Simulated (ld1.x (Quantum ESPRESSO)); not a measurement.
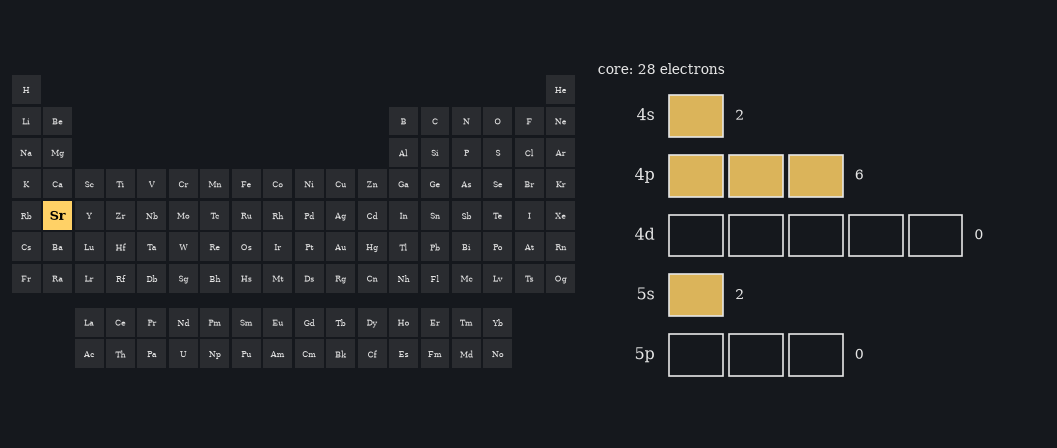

Left, the place of strontium in the periodic table; right, the valence shells of the reference configuration: a box for each of the 2l + 1 orbitals, shaded by the share of the shell that is filled, with the electron count at the right.

## Pseudopotential generation: Sr (part 1 of 2)

System: strontium (Sr, Z = 38), core [Ar] 3d10, reference valence 4s2 4p6 4d0 5s2 5p0, valence charge 10.
Method: PAW potential, LDA (PZ), scalar-relativistic, made with ld1.x (Quantum ESPRESSO) 7.5.

Output:
```
     Program LD1 v.7.5
     --------------------------- All-electron run ----------------------------

     Sr
     scalar relativistic calculation

     atomic number is 38.00
     dft =PZ   lsd =0 sic =0 latt =0  beta=0.20 tr2=1.0E-14
     Exchange-correlation= PZ
                           (   1   1   0   0   0   0   0)
     mesh =1221 r(mesh) = 100.72700 a.u. xmin = -7.00 dx = 0.01250
     1 Ry =  13.60569312 eV, c = 137.03599908

     n l     nl                  e(Ry)          e(Ha)          e(eV)
     1 0     1S 1( 2.00)     -1169.5780      -584.7890    -15912.9200
     2 0     2S 1( 2.00)      -158.4010       -79.2005     -2155.1551
     2 1     2P 1( 6.00)      -140.8703       -70.4352     -1916.6387
     3 0     3S 1( 2.00)       -24.4531       -12.2266      -332.7019
     3 1     3P 1( 6.00)       -18.7969        -9.3984      -255.7447
     4 0     4S 1( 2.00)        -3.0069        -1.5034       -40.9107
     4 1     4P 1( 6.00)        -1.6798        -0.8399       -22.8544
     3 2     3D 1(10.00)        -9.4247        -4.7124      -128.2301
     4 2     4D 1( 0.00)        -0.1033        -0.0516        -1.4052
     5 0     5S 1( 2.00)        -0.2679        -0.1340        -3.6456
     5 1     5P 1( 0.00)        -0.0970        -0.0485        -1.3204

     final scf error:  7.5E-15 reached in  29 iterations

     Etot =   -6351.628563 Ry,   -3175.814281 Ha,  -86418.309059 eV

     Ekin =    6511.440608 Ry,    3255.720304 Ha,   88592.662697 eV
     Encl =  -15304.397763 Ry,   -7652.198882 Ha, -208226.939399 eV
     Eh   =    2643.716576 Ry,    1321.858288 Ha,   35969.596440 eV
     Exc  =    -202.387984 Ry,    -101.193992 Ha,   -2753.628797 eV

     normalization and overlap integrals

     s(1S/1S) =  1.000000  <r> =   0.0392  <r2> =    0.0021  r(max) =   0.0257
     s(2S/2S) =  1.000000  <r> =   0.1727  <r2> =    0.0352  r(max) =   0.1459
     s(2P/2P) =  1.000000  <r> =   0.1505  <r2> =    0.0277  r(max) =   0.1165
     s(3S/3S) =  1.000000  <r> =   0.4931  <r2> =    0.2792  r(max) =   0.4382
     s(3P/3P) =  1.000000  <r> =   0.4992  <r2> =    0.2911  r(max) =   0.4328
     s(4S/4S) =  1.000000  <r> =   1.3557  <r2> =    2.0925  r(max) =   1.1911
     s(4P/4P) =  1.000000  <r> =   1.5695  <r2> =    2.8460  r(max) =   1.3164
     s(3D/3D) =  1.000000  <r> =   0.4986  <r2> =    0.3033  r(max) =   0.3772
     s(4D/4D) =  1.000000  <r> =   3.4567  <r2> =   15.4589  r(max) =   2.1434
     s(5S/5S) =  1.000000  <r> =   4.2710  <r2> =   20.8157  r(max) =   3.6234
     s(5P/5P) =  1.000000  <r> =   5.8398  <r2> =   39.2658  r(max) =   4.8303

     ------------------------ End of All-electron run ------------------------

     --------------------- Generating PAW atomic setup --------------------

      Generating local potential from pseudized AE potential:
      Matching radius rcloc =   1.9500

      Local pseudo, rcloc= 1.939 Estimated cut-off energy=     6.56 Ry

      Computing core charge for nlcc:

       r > 1.11 : true rho core
      Core charge pseudized with two Bessel functions
      Integrated core pseudo-charge :   6.90
      Wfc-us  4S rcutus= 1.892  Estimated cut-off energy=    14.64 Ry
      Wfc-us  5S rcutus= 1.892  Estimated cut-off energy=    27.72 Ry
      Wfc-us  4P rcutus= 3.119  Estimated cut-off energy=     9.01 Ry
      Wfc-us  5P rcutus= 3.119  Estimated cut-off energy=    17.05 Ry
      Wfc-us  4D rcutus= 4.106  Estimated cut-off energy=     6.81 Ry
      Wfc-us  4D rcutus= 4.106  Estimated cut-off energy=     7.08 Ry

     Required augmentation: BESSEL   radius:    1.500000
     Suggested rho cutoff for augmentation:  43.52 Ry

     Estimated PAW energy = -252.647588 Ryd

     The PAW screened D coefficients
     4.90804     1.57519     0.00000     0.00000     0.00000     0.00000
     1.57519     0.49982     0.00000     0.00000     0.00000     0.00000
     0.00000     0.00000    -0.96304     0.58557     0.00000     0.00000
     0.00000     0.00000     0.58557     0.49356     0.00000     0.00000
     0.00000     0.00000     0.00000     0.00000    -0.09658     0.03462
     0.00000     0.00000     0.00000     0.00000     0.03462     0.20145

     The PAW descreened D coefficients (US)
     1.01728     0.19688     0.00000     0.00000     0.00000     0.00000
     0.19688     0.01660     0.00000     0.00000     0.00000     0.00000
     0.00000     0.00000     5.41127    -1.33569     0.00000     0.00000
     0.00000     0.00000    -1.33569    -2.78211     0.00000     0.00000
     0.00000     0.00000     0.00000     0.00000     3.35246     2.60068
     0.00000     0.00000     0.00000     0.00000     2.60068     1.13584

     ------------------- End of pseudopotential generation -------------------

     --------------------------- All-electron run ----------------------------

     Sr
     scalar relativistic calculation

     atomic number is 38.00
     dft = SLA  PZ   NOGX NOGC   lsd =0 sic =0 latt =0  beta=0.20 tr2=1.0E-14
     Exchange-correlation=  SLA  PZ   NOGX NOGC
                           (   1   1   0   0   0   0   0)
     mesh =1221 r(mesh) = 100.72700 a.u. xmin = -7.00 dx = 0.01250
     1 Ry =  13.60569312 eV, c = 137.03599908

     n l     nl                  e(Ry)          e(Ha)          e(eV)
     1 0     1S 1( 2.00)     -1169.5780      -584.7890    -15912.9200
     2 0     2S 1( 2.00)      -158.4010       -79.2005     -2155.1551
     2 1     2P 1( 6.00)      -140.8703       -70.4352     -1916.6387
     3 0     3S 1( 2.00)       -24.4531       -12.2266      -332.7019
     3 1     3P 1( 6.00)       -18.7969        -9.3984      -255.7447
     4 0     4S 1( 2.00)        -3.0069        -1.5034       -40.9107
     4 1     4P 1( 6.00)        -1.6798        -0.8399       -22.8544
     3 2     3D 1(10.00)        -9.4247        -4.7124      -128.2301
     4 2     4D 1( 0.00)        -0.1033        -0.0516        -1.4052
     5 0     5S 1( 2.00)        -0.2679        -0.1340        -3.6456
     5 1     5P 1( 0.00)        -0.0970        -0.0485        -1.3204

     final scf error:  7.5E-15 reached in  29 iterations

     Etot =   -6351.628563 Ry,   -3175.814281 Ha,  -86418.309059 eV

     Ekin =    6511.440608 Ry,    3255.720304 Ha,   88592.662697 eV
     Encl =  -15304.397763 Ry,   -7652.198882 Ha, -208226.939399 eV
     Eh   =    2643.716576 Ry,    1321.858288 Ha,   35969.596440 eV
     Exc  =    -202.387984 Ry,    -101.193992 Ha,   -2753.628797 eV

     normalization and overlap integrals

     s(1S/1S) =  1.000000  <r> =   0.0392  <r2> =    0.0021  r(max) =   0.0257
     s(2S/2S) =  1.000000  <r> =   0.1727  <r2> =    0.0352  r(max) =   0.1459
     s(2P/2P) =  1.000000  <r> =   0.1505  <r2> =    0.0277  r(max) =   0.1165
     s(3S/3S) =  1.000000  <r> =   0.4931  <r2> =    0.2792  r(max) =   0.4382
     s(3P/3P) =  1.000000  <r> =   0.4992  <r2> =    0.2911  r(max) =   0.4328
     s(4S/4S) =  1.000000  <r> =   1.3557  <r2> =    2.0925  r(max) =   1.1911
     s(4P/4P) =  1.000000  <r> =   1.5695  <r2> =    2.8460  r(max) =   1.3164
     s(3D/3D) =  1.000000  <r> =   0.4986  <r2> =    0.3033  r(max) =   0.3772
     s(4D/4D) =  1.000000  <r> =   3.4567  <r2> =   15.4589  r(max) =   2.1434
     s(5S/5S) =  1.000000  <r> =   4.2710  <r2> =   20.8157  r(max) =   3.6234
     s(5P/5P) =  1.000000  <r> =   5.8398  <r2> =   39.2658  r(max) =   4.8303

     ------------------------ End of All-electron run ------------------------

     Computing logarithmic derivative in   4.50949
     Computing logarithmic derivative in   4.50949
     Computing the partial wave expansion
     R is outside the sphere for l=    0 j= 0.00
     R is outside the sphere for l=    0 j= 0.00
     R is outside the sphere for l=    1 j= 0.00
     R is outside the sphere for l=    1 j= 0.00
     R is outside the sphere for l=    2 j= 0.00
     R is outside the sphere for l=    2 j= 0.00

     ---------------------- Testing the pseudopotential ----------------------

     Sr
     scalar relativistic calculation

     atomic number is 38.00   valence charge is 10.00
     dft = SLA  PZ   NOGX NOGC   lsd =0 sic =0 latt =0  beta=0.20 tr2=1.0E-14
     mesh =1221 r(mesh) = 100.72700 xmin = -7.00 dx = 0.01250

     n l     nl             e AE (Ry)        e PS (Ry)    De AE-PS (Ry)
     1 0     4S   1( 2.00)       -3.00688       -3.00689        0.00001
     2 1     4P   1( 6.00)       -1.67977       -1.67977        0.00000
     3 2     4D   1( 0.00)       -0.10328       -0.10328       -0.00000
     2 0     5S   1( 2.00)       -0.26795       -0.26795       -0.00000
     3 1     5P   1( 0.00)       -0.09705       -0.09704       -0.00000

     eps = 3.4E-15  iter =  8

     Etot =   -6351.628563 Ry,   -3175.814281 Ha,  -86418.309059 eV
     Etotps =  -252.647579 Ry,    -126.323789 Ha,   -3437.445424 eV

     Ekin =      94.872130 Ry,      47.436065 Ha,    1290.801083 eV
     Encl =    -192.695265 Ry,     -96.347632 Ha,   -2621.752639 eV
     Ehrt =      47.563468 Ry,      23.781734 Ha,     647.133956 eV
     Ecxc =    -202.387912 Ry,    -101.193956 Ha,   -2753.627825 eV
     (Ecc =     -14.155172 Ry,      -7.077586 Ha,    -192.590929 eV)

     ---------------------- End of pseudopotential test ----------------------
```

Output of the test run (extracts):
```
     ---------------------- Testing the pseudopotential ----------------------

     Sr
     scalar relativistic calculation

     atomic number is 38.00   valence charge is 10.00
     dft =SLA  PZ   NOGX NOGC   lsd =0 sic =0 latt =0  beta=0.20 tr2=1.0E-14
     mesh =1221 r(mesh) = 100.72700 xmin = -7.00 dx = 0.01250

     n l     nl             e AE (Ry)        e PS (Ry)    De AE-PS (Ry)
     1 0     4S   1( 2.00)       -3.00688       -3.00689        0.00001
     2 1     4P   1( 6.00)       -1.67977       -1.67977        0.00000
     3 2     4D   1( 0.00)       -0.10328       -0.10328       -0.00000
     2 0     5S   1( 2.00)       -0.26795       -0.26795       -0.00000
     3 1     5P   1( 0.00)       -0.09705       -0.09704       -0.00000

     eps = 3.4E-15  iter =  8

     Etot =   -6351.628563 Ry,   -3175.814281 Ha,  -86418.309059 eV
     Etotps =  -252.647579 Ry,    -126.323789 Ha,   -3437.445424 eV

     Ekin =      94.872130 Ry,      47.436065 Ha,    1290.801082 eV
     Encl =    -192.695265 Ry,     -96.347632 Ha,   -2621.752637 eV
     Ehrt =      47.563468 Ry,      23.781734 Ha,     647.133956 eV
     Ecxc =    -202.387912 Ry,    -101.193956 Ha,   -2753.627824 eV
     (Ecc =     -14.155172 Ry,      -7.077586 Ha,    -192.590929 eV)

     ---------------------- End of pseudopotential test ----------------------

     ---------------------- Testing the pseudopotential ----------------------

     Sr
     scalar relativistic calculation

     atomic number is 38.00   valence charge is 10.00
     dft =SLA  PZ   NOGX NOGC   lsd =0 sic =0 latt =0  beta=0.20 tr2=1.0E-14
     mesh =1221 r(mesh) = 100.72700 xmin = -7.00 dx = 0.01250

     n l     nl             e AE (Ry)        e PS (Ry)    De AE-PS (Ry)
     1 0     4S   1( 2.00)       -3.47808       -3.47171       -0.00637  !
     2 1     4P   1( 6.00)       -2.14742       -2.14329       -0.00413
     3 2     4D   1( 0.00)       -0.51418       -0.51446        0.00028
     2 0     5S   1( 1.00)       -0.63115       -0.63069       -0.00046
     3 1     5P   1( 0.00)       -0.40844       -0.40911        0.00067

     eps = 5.8E-15  iter = 15

     Etot =   -6351.182909 Ry,   -3175.591455 Ha,  -86412.245632 eV
     Etotps =  -252.202078 Ry,    -126.101039 Ha,   -3431.384079 eV
     dEtot_ae =       0.445654 Ry
     dEtot_ps =       0.445501 Ry,   Delta E=       0.000153 Ry

     Ekin =      94.794217 Ry,      47.397109 Ha,    1289.741027 eV
     Encl =    -188.116140 Ry,     -94.058070 Ha,   -2559.450473 eV
     Ehrt =      43.224160 Ry,      21.612080 Ha,     588.094654 eV
     Ecxc =    -202.104315 Ry,    -101.052157 Ha,   -2749.769288 eV
     (Ecc =     -14.155172 Ry,      -7.077586 Ha,    -192.590929 eV)

     ---------------------- End of pseudopotential test ----------------------

     ---------------------- Testing the pseudopotential ----------------------

     Sr
     scalar relativistic calculation

     atomic number is 38.00   valence charge is 10.00
     dft =SLA  PZ   NOGX NOGC   lsd =0 sic =0 latt =0  beta=0.20 tr2=1.0E-14
     mesh =1221 r(mesh) = 100.72700 xmin = -7.00 dx = 0.01250

     n l     nl             e AE (Ry)        e PS (Ry)    De AE-PS (Ry)
     1 0     4S   1( 2.00)       -4.03178       -4.01799       -0.01379  !
     2 1     4P   1( 6.00)       -2.69398       -2.68553       -0.00845  !
     3 2     4D   1( 0.00)       -0.98484       -0.98649        0.00165
     2 0     5S   1( 0.00)       -0.99654       -0.99548       -0.00105
     3 1     5P   1( 0.00)       -0.71099       -0.72261        0.01162  !

     eps = 6.5E-15  iter = 16

     Etot =   -6350.361125 Ry,   -3175.180562 Ha,  -86401.064681 eV
     Etotps =  -251.381090 Ry,    -125.690545 Ha,   -3420.213962 eV
     dEtot_ae =       1.267438 Ry
     dEtot_ps =       1.266489 Ry,   Delta E=       0.000949 Ry

     Ekin =      94.402357 Ry,      47.201179 Ha,    1284.409500 eV
     Encl =    -182.570231 Ry,     -91.285115 Ha,   -2483.994535 eV
     Ehrt =      38.598713 Ry,      19.299357 Ha,     525.162245 eV
     Ecxc =    -201.811929 Ry,    -100.905964 Ha,   -2745.791171 eV
     (Ecc =     -14.155172 Ry,      -7.077586 Ha,    -192.590929 eV)

     ---------------------- End of pseudopotential test ----------------------

     ---------------------- Testing the pseudopotential ----------------------

     Sr
     scalar relativistic calculation

     atomic number is 38.00   valence charge is 10.00
     dft =SLA  PZ   NOGX NOGC   lsd =0 sic =0 latt =0  beta=0.20 tr2=1.0E-14
     mesh =1221 r(mesh) = 100.72700 xmin = -7.00 dx = 0.01250

     n l     nl             e AE (Ry)        e PS (Ry)    De AE-PS (Ry)
     1 0     4S   1( 2.00)       -3.23068       -3.22796       -0.00272
     2 1     4P   1( 6.00)       -1.90216       -1.90040       -0.00176
     3 2     4D   1( 0.00)       -0.29834       -0.29846        0.00011
     2 0     5S   1( 1.50)       -0.44374       -0.44359       -0.00015
     3 1     5P   1( 0.00)       -0.24635       -0.24635        0.00000

     eps = 1.5E-15  iter = 14

     Etot =   -6351.451231 Ry,   -3175.725616 Ha,  -86415.896340 eV
     Etotps =  -252.470270 Ry,    -126.235135 Ha,   -3435.033021 eV
     dEtot_ae =       0.177332 Ry
     dEtot_ps =       0.177308 Ry,   Delta E=       0.000023 Ry

     Ekin =      94.856567 Ry,      47.428283 Ha,    1290.589340 eV
     Encl =    -190.524759 Ry,     -95.262379 Ha,   -2592.221401 eV
     Ehrt =      45.447821 Ry,      22.723911 Ha,     618.349109 eV
     Ecxc =    -202.249900 Ry,    -101.124950 Ha,   -2751.750068 eV
     (Ecc =     -14.155172 Ry,      -7.077586 Ha,    -192.590929 eV)

     ---------------------- End of pseudopotential test ----------------------

     ---------------------- Testing the pseudopotential ----------------------

     Sr
     scalar relativistic calculation

     atomic number is 38.00   valence charge is 10.00
     dft =SLA  PZ   NOGX NOGC   lsd =0 sic =0 latt =0  beta=0.20 tr2=1.0E-14
     mesh =1221 r(mesh) = 100.72700 xmin = -7.00 dx = 0.01250

     n l     nl             e AE (Ry)        e PS (Ry)    De AE-PS (Ry)
     1 0     4S   1( 2.00)       -3.10485       -3.10745        0.00260
     2 1     4P   1( 6.00)       -1.77560       -1.77365       -0.00195
     3 2     4D   1( 0.00)       -0.17097       -0.16674       -0.00422
     2 0     5S   1( 1.00)       -0.31861       -0.31668       -0.00193
     3 1     5P   1( 1.00)       -0.13750       -0.13850        0.00100

     eps = 7.5E-15  iter = 19

     Etot =   -6351.452820 Ry,   -3175.726410 Ha,  -86415.917948 eV
     Etotps =  -252.473079 Ry,    -126.236540 Ha,   -3435.071236 eV
     dEtot_ae =       0.175743 Ry
     dEtot_ps =       0.174500 Ry,   Delta E=       0.001244 Ry

     Ekin =      94.138850 Ry,      47.069425 Ha,    1280.824311 eV
     Encl =    -191.009266 Ry,     -95.504633 Ha,   -2598.813452 eV
     Ehrt =      46.680859 Ry,      23.340430 Ha,     635.125445 eV
     Ecxc =    -202.283523 Ry,    -101.141762 Ha,   -2752.207539 eV
     (Ecc =     -14.155172 Ry,      -7.077586 Ha,    -192.590929 eV)

     ---------------------- End of pseudopotential test ----------------------
```

(Continued in part 2.) Outcome of the run: generated, but the overlap operator is not positive, so unusable.

Timing: the calculation behind this took 2.4 s on one thread (processor not recorded).
